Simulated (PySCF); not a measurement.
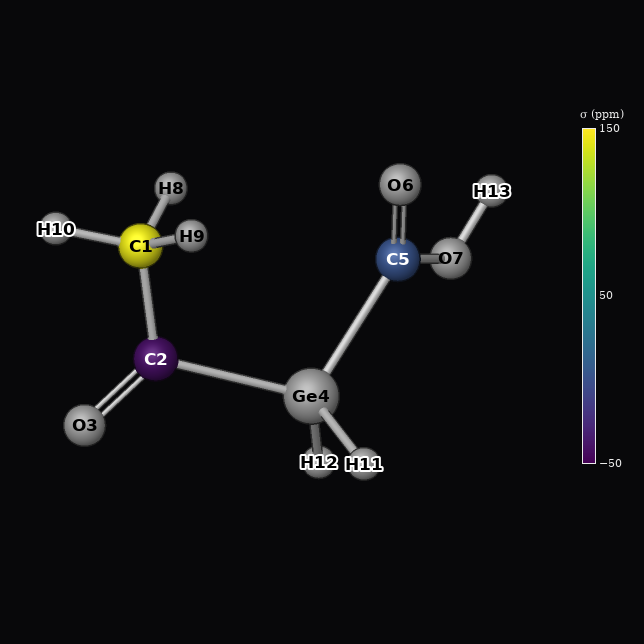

Atoms are coloured by their isotropic NMR shieldings (C only, the others grey). Geometry: an image of a reaction path computed with GFN2-xTB, not a minimum. Method: GIAO PBE0/pcSseg-1 NMR shielding, non-relativistic, gas phase (PySCF 2.14.0).

List the isotropic NMR shieldings of the C atoms.

```csv
atom,σ (ppm)
C1,142.7
C2,−41.2
C5,1.9
```

Cost: the PBE0/pcSseg-1 NMR shielding run behind this (13 atoms in its input) took 60 s of wall time on one thread (processor not recorded).
